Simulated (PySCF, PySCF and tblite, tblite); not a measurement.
# C6H11B: a path driven as rotation about a bond, and NMR exchange

Aim: the barrier and rate of rotation about a bond in C6H11B (`CBC=C1CCC1`), and what it does to NMR lines.

Programs: PySCF 2.14.0 with density-fitted response routines of our own, and tblite 0.8.0. All values are computed, except where a source is named. Atoms count from 0 throughout.

## 1. The molecule as given

18 atoms, charge 0, multiplicity 1; geometry from: force field or distance geometry start.

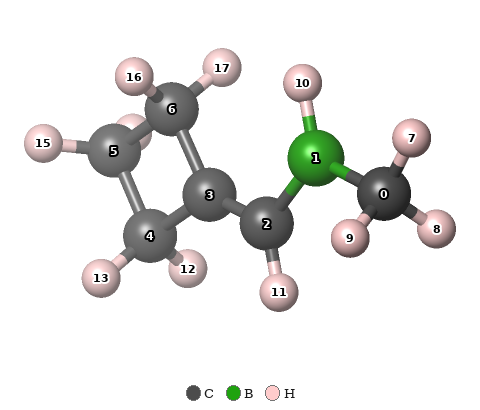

The starting geometry (carbon dark grey, boron green, hydrogen pink), atoms numbered.

## 2. GFN2-xTB relaxation, start minimum

The job: settings as JSON, then the geometry in Å.

```
{"job": {"xc": "GFN2-xTB", "basis": "xTB", "kind": "relax"}, "charge": 0, "multiplicity": 1}
C      3.375800    -0.209200    -0.130100
B      1.867800     0.330200    -0.185400
C      0.687000    -0.690100    -0.216400
C     -0.586700    -0.255000    -0.267800
C     -1.965000    -0.899700    -0.300100
C     -2.687200     0.412600    -0.327400
C     -1.334800     1.063300    -0.281200
H      4.074200     0.658200    -0.097800
H      3.577100    -0.821500    -1.030600
H      3.508500    -0.828200     0.783400
H      1.664500     1.488400    -0.178500
H      0.879100    -1.754900    -0.216500
H     -2.116900    -1.479400    -1.233000
H     -2.168400    -1.490500     0.608000
H     -3.223000     0.609200    -1.278100
H     -3.284000     0.592600     0.607300
H     -1.167600     1.640100     0.662000
H     -1.109100     1.640200    -1.195100
```

On the command line:

```sh
$ OMP_NUM_THREADS=1 python ens_run.py task.json out
```

The driver reads the study from task.json and runs its stages one after another.

What it wrote:

```text
step      E/eV     max force
  0    -533.92265    2.527
  1    -534.12114    0.862
  2    -534.20144    0.704
  3    -534.28150    0.463
  4    -534.30390    0.318
  5    -534.32046    0.219
  6    -534.32989    0.198
  7    -534.33704    0.227
  8    -534.33912    0.146
  9    -534.33987    0.058
 10    -534.34040    0.064
 11    -534.34143    0.100
 12    -534.34231    0.086
 13    -534.34319    0.080
 14    -534.34385    0.063
 15    -534.34438    0.057
 16    -534.34474    0.049
 17    -534.34501    0.042
 18    -534.34525    0.047
 19    -534.34549    0.049
 20    -534.34571    0.043
 21    -534.34590    0.032
 22    -534.34608    0.037
 23    -534.34627    0.038
 24    -534.34646    0.047
 25    -534.34663    0.039
 26    -534.34680    0.046
 27    -534.34698    0.044
 28    -534.34719    0.035
 29    -534.34739    0.035
 30    -534.34753    0.027
 31    -534.34763    0.023
 32    -534.34770    0.022
 33    -534.34778    0.024
 34    -534.34787    0.025
 35    -534.34798    0.024
 36    -534.34808    0.028
 37    -534.34817    0.026
 38    -534.34827    0.028
 39    -534.34838    0.027
 40    -534.34848    0.023
 41    -534.34856    0.022
 42    -534.34861    0.017
 43    -534.34864    0.011
 44    -534.34866    0.013
 45    -534.34867    0.013
 46    -534.34868    0.008
 47    -534.34868    0.005
 48    -534.34868    0.003
 49    -534.34869    0.004
 50    -534.34869    0.003
 51    -534.34869    0.002
 52    -534.25522    1.264
 53    -534.31725    0.690
 54    -534.34218    0.498
 55    -534.34782    0.274
 56    -534.35003    0.118
 57    -534.35058    0.062
 58    -534.35076    0.033
 59    -534.35085    0.021
 60    -534.35091    0.021
 61    -534.35095    0.017
 62    -534.35098    0.018
 63    -534.35102    0.016
 64    -534.35105    0.017
 65    -534.35108    0.013
 66    -534.35110    0.011
 67    -534.35111    0.010
 68    -534.35113    0.010
 69    -534.35114    0.009
 70    -534.35115    0.009
 71    -534.35116    0.012
 72    -534.35118    0.011
 73    -534.35120    0.013
 74    -534.35122    0.010
 75    -534.35123    0.010
 76    -534.35125    0.012
 77    -534.35127    0.012
 78    -534.35130    0.015
 79    -534.35134    0.016
 80    -534.35139    0.016
 81    -534.35144    0.016
 82    -534.35149    0.017
 83    -534.35155    0.021
 84    -534.35162    0.023
 85    -534.35171    0.026
 86    -534.35183    0.030
 87    -534.35194    0.026
 88    -534.35205    0.025
 89    -534.35216    0.026
 90    -534.35230    0.032
 91    -534.35240    0.048
 92    -534.35259    0.039
 93    -534.35279    0.031
 94    -534.35306    0.032
 95    -534.35337    0.048
 96    -534.35367    0.060
 97    -534.35378    0.050
 98    -534.35410    0.043
 99    -534.35423    0.036
100    -534.35444    0.043
101    -534.35464    0.037
102    -534.35483    0.047
103    -534.35489    0.043
104    -534.35506    0.025
105    -534.35513    0.021
106    -534.35529    0.027
107    -534.35543    0.024
108    -534.35561    0.039
109    -534.35568    0.034
110    -534.35584    0.033
111    -534.35596    0.022
112    -534.35613    0.018
113    -534.35637    0.027
114    -534.35658    0.029
115    -534.35670    0.035
116    -534.35675    0.051
117    -534.35693    0.029
118    -534.35703    0.024
119    -534.35717    0.023
120    -534.35729    0.021
121    -534.35739    0.024
122    -534.35746    0.021
123    -534.35747    0.021
124    -534.35751    0.012
125    -534.35753    0.008
126    -534.35756    0.007
127    -534.35757    0.008
128    -534.35758    0.009
129    -534.35760    0.010
130    -534.35763    0.011
131    -534.35765    0.015
132    -534.35768    0.012
133    -534.35770    0.010
134    -534.35773    0.011
135    -534.35776    0.012
136    -534.35779    0.011
137    -534.35782    0.011
138    -534.35785    0.011
139    -534.35788    0.011
140    -534.35791    0.011
141    -534.35793    0.008
142    -534.35794    0.008
143    -534.35795    0.007
144    -534.35795    0.005
145    -534.35796    0.006
146    -534.35796    0.006
147    -534.35797    0.004
148    -534.35797    0.003
```

Gain 0.435 eV; displacement 0.39 Å root mean square.

## 3. Relaxed scan, rotation

The job: settings as JSON, then the geometry in Å.

```
{"job": {"xc": "GFN2-xTB", "basis": "xTB", "coordinate": [["t", [0, 1, 2, 3], 0.25], ["t", [0, 1, 2, 11], 0.25], ["t", [10, 1, 2, 3], 0.25], ["t", [10, 1, 2, 11], 0.25]], "kind": "drive"}, "charge": 0, "multiplicity": 1}
C      3.327585    -0.233516    -0.111148
B      1.855952     0.329023    -0.107371
C      0.649859    -0.614625    -0.250660
C     -0.625716    -0.220589    -0.278543
C     -1.933135    -0.953874    -0.408513
C     -2.667198     0.396211    -0.320248
C     -1.310969     1.114606    -0.193551
H      3.925369     0.249016    -0.884308
H      3.396276    -1.308579    -0.261151
H      3.825218     0.000180     0.830415
H      1.684131     1.484585     0.010252
H      0.812331    -1.685848    -0.339877
H     -2.055846    -1.487084    -1.351274
H     -2.139274    -1.648997     0.405456
H     -3.232936     0.658337    -1.211575
H     -3.312286     0.498916     0.549530
H     -1.151269     1.640328     0.746641
H     -1.069450     1.793613    -1.009997
```

What it wrote:

```text
point  coordinate     E/eV
  0    -74.000     -534.34703
  1    -59.200     -534.31720
  2    -44.300     -534.27102
  3    -29.200     -534.22506
  4    -14.200     -534.18210
  5      1.200     -534.17370
  6     16.400     -534.19161
  7     31.500     -534.22992
  8     46.500     -534.27385
  9     61.400     -534.30796
 10     76.200     -534.32565
 11     91.100     -534.32964
```

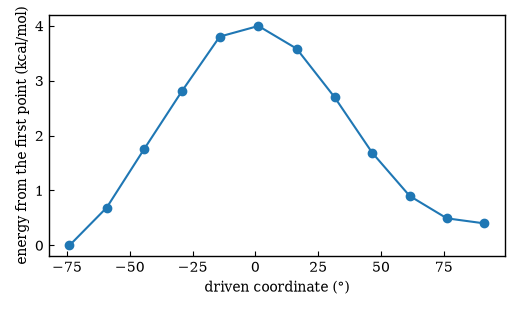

Energy along the scan.

## 4. Nudged elastic band, leg 1

Changed since step 3:

```diff
@@ -1,2 +1,2 @@
-{"job": {"xc": "GFN2-xTB", "basis": "xTB", "coordinate": [["t", [0, 1, 2, 3], 0.25], ["t", [0, 1, 2, 11], 0.25], ["t", [10, 1, 2, 3], 0.25], ["t", [10, 1, 2, 11], 0.25]], "kind": "drive"}, "charge": 0, "multiplicity": 1}
+{"job": {"xc": "GFN2-xTB", "basis": "xTB", "kind": "neb"}, "charge": 0, "multiplicity": 1}
 C      3.327585    -0.233516    -0.111148
```

What it wrote:

```text
image   E - E0 / eV
  0       0.0000
  1       0.0494
  2       0.1457
  3       0.1836
  4       0.1173
  5       0.0469
  6       0.0270
```

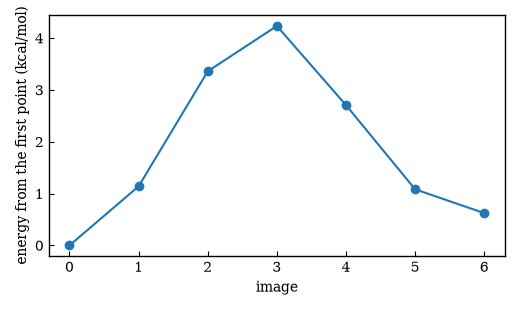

Energy along the band.

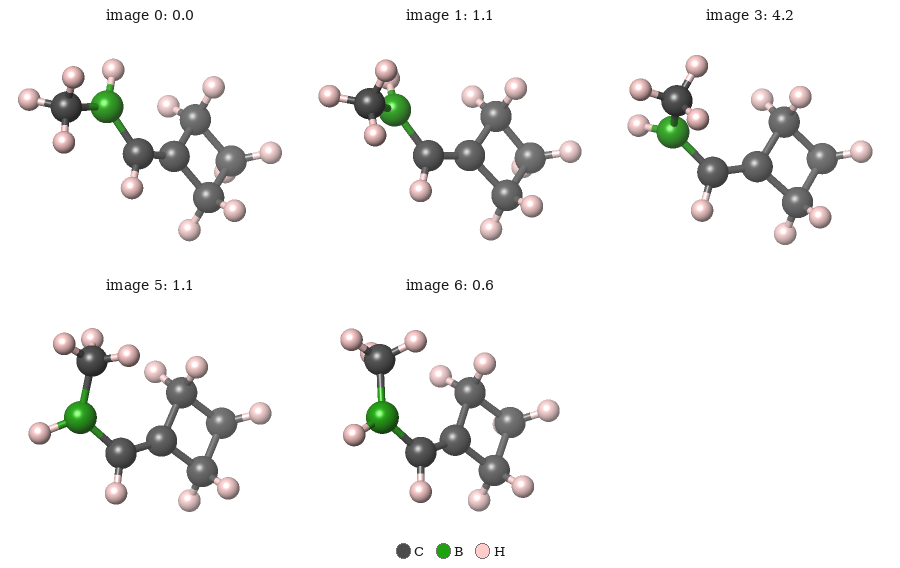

Images along the band, with energies in kcal/mol.

## 5. Saddle search, leg 1

The job: settings as JSON, then the geometry in Å.

```
{"job": {"xc": "GFN2-xTB", "basis": "xTB", "kind": "saddle"}, "charge": 0, "multiplicity": 1}
C      2.965068     0.129572    -0.237004
B      1.904945    -0.070180     0.910052
C      0.567874    -0.815485     0.648278
C     -0.562856    -0.357619     0.135752
C     -1.927128    -0.955504    -0.104956
C     -2.455900     0.464135    -0.379990
C     -1.018327     1.010701    -0.301186
H      2.772726     1.097330    -0.702664
H      2.905313    -0.611037    -1.030899
H      3.990830     0.161463     0.124005
H      2.144200     0.325701     1.990884
H      0.573116    -1.863280     0.945435
H     -1.961942    -1.616224    -0.972368
H     -2.379049    -1.475161     0.739575
H     -2.954764     0.596269    -1.337308
H     -3.102199     0.842963     0.409752
H     -0.847638     1.805543     0.424666
H     -0.614268     1.330812    -1.262024
```

What it wrote:

```text
step      E/eV     max force
  0    -534.17439   0.0507
  1    -534.17640   0.1034
  2    -534.17615   0.0409
  3    -534.17706   0.0391
  4    -534.17807   0.0912
  5    -534.17780   0.0283
  6    -534.17860   0.0199
  7    -534.17884   0.1151
  8    -534.17903   0.0083
  9    -534.17941   0.0197
 10    -534.17964   0.0331
 11    -534.17982   0.0211
 12    -534.17989   0.0200
 13    -534.17993   0.0146
 14    -534.17996   0.0165
 15    -534.17998   0.0055
 16    -534.18000   0.0092
 17    -534.18000   0.0010
lowest wavenumbers (cm-1): -106.8 44.3 61.7 124.4 133.0 321.3
```

Point group C1; 1 imaginary mode, 107i cm⁻¹, carried by C0, H10, B1, H8. Steps downhill from it reached both ends.

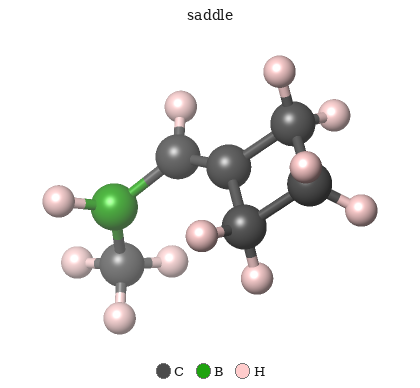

The saddle point.

## 6. Shieldings, start: PBE0/pcSseg-1

The job: settings as JSON, then the geometry in Å.

```
{"job": {"kind": "nmr", "xc": "PBE0", "basis": "pcSseg-1", "pop": false}, "charge": 0, "multiplicity": 1}
C      3.327585    -0.233516    -0.111148
B      1.855952     0.329023    -0.107371
C      0.649859    -0.614625    -0.250660
C     -0.625716    -0.220589    -0.278543
C     -1.933135    -0.953874    -0.408513
C     -2.667198     0.396211    -0.320248
C     -1.310969     1.114606    -0.193551
H      3.925369     0.249016    -0.884308
H      3.396276    -1.308579    -0.261151
H      3.825218     0.000180     0.830415
H      1.684131     1.484585     0.010252
H      0.812331    -1.685848    -0.339877
H     -2.055846    -1.487084    -1.351274
H     -2.139274    -1.648997     0.405456
H     -3.232936     0.658337    -1.211575
H     -3.312286     0.498916     0.549530
H     -1.151269     1.640328     0.746641
H     -1.069450     1.793613    -1.009997
```

What it wrote:

```text
coarse grid: 14424 points
cycle   1  E = -259.5967696232  dE =  7.541e-01  |g| = 4.769e-01  |ddm| = 3.747e+00
cycle   2  E = -259.5836174873  dE =  1.315e-02  |g| = 5.359e-01  |ddm| = 9.807e-01
cycle   3  E = -259.6595695963  dE = -7.595e-02  |g| = 9.440e-02  |ddm| = 5.483e-01
cycle   4  E = -259.6615744160  dE = -2.005e-03  |g| = 3.866e-02  |ddm| = 1.121e-01
cycle   5  E = -259.6619493850  dE = -3.750e-04  |g| = 4.466e-03  |ddm| = 3.829e-02
cycle   6  E = -259.6619539083  dE = -4.523e-06  |g| = 1.220e-03  |ddm| = 6.241e-03
final grid: 137552 points
cycle   7  E = -259.7023724909  dE = -4.144e-05  |g| = 8.691e-03  |ddm| = 3.550e-02
cycle   8  E = -259.7023647847  dE =  7.706e-06  |g| = 1.038e-02  |ddm| = 1.769e-02
cycle   9  E = -259.7023919141  dE = -2.713e-05  |g| = 1.574e-03  |ddm| = 9.907e-03
cycle  10  E = -259.7023925443  dE = -6.302e-07  |g| = 2.390e-04  |ddm| = 1.501e-03
cycle  11  E = -259.7023925587  dE = -1.449e-08  |g| = 5.532e-05  |ddm| = 2.500e-04
cycle  12  E = -259.7023925594  dE = -6.642e-10  |g| = 1.909e-05  |ddm| = 6.904e-05
converged SCF energy = -259.7023925594

GIAO shielding tensors (ppm)
atom      isotropic    diamagn.    paramagn.     s11        s22        s33       span
  0 C      172.880     252.231     -79.351    150.142    183.590    184.908     34.765
  1 B       32.123     192.387    -160.264    -36.601      4.942    128.026    164.626
  2 C       45.193     255.939    -210.747    -66.595     49.615    152.557    219.152
  3 C       -5.275     257.166    -262.440   -114.426    -36.531    135.133    249.558
  4 C      151.444     250.479     -99.036    136.798    149.037    168.496     31.698
  5 C      170.921     256.079     -85.158    161.352    169.063    182.348     20.995
  6 C      152.788     247.945     -95.157    141.984    148.261    168.120     26.137
  7 H       30.793      28.614       2.179     27.295     28.674     36.408      9.112
  8 H       30.696      31.185      -0.489     27.266     29.761     35.060      7.794
  9 H       30.863      29.067       1.796     27.370     28.676     36.543      9.173
 10 H       24.586      32.450      -7.864     18.149     26.290     29.320     11.171
 11 H       24.971      33.886      -8.914     20.050     24.978     29.886      9.836
 12 H       28.681      30.154      -1.473     25.162     27.556     33.325      8.162
 13 H       28.686      30.415      -1.729     25.165     27.557     33.336      8.172
 14 H       29.633      29.866      -0.234     26.794     27.149     34.955      8.161
 15 H       29.629      30.130      -0.500     26.794     27.152     34.942      8.148
 16 H       28.466      30.985      -2.520     24.566     27.714     33.116      8.550
 17 H       28.482      30.712      -2.229     24.585     27.740     33.122      8.537
```

Wall time 18 s (1 thread of Arm Neoverse V2, shared host); peak memory 0.79 GiB.

This run: HOMO -7.38 eV, LUMO -1.46 eV; dipole 1.57 D.

[end of part 1 of 2]
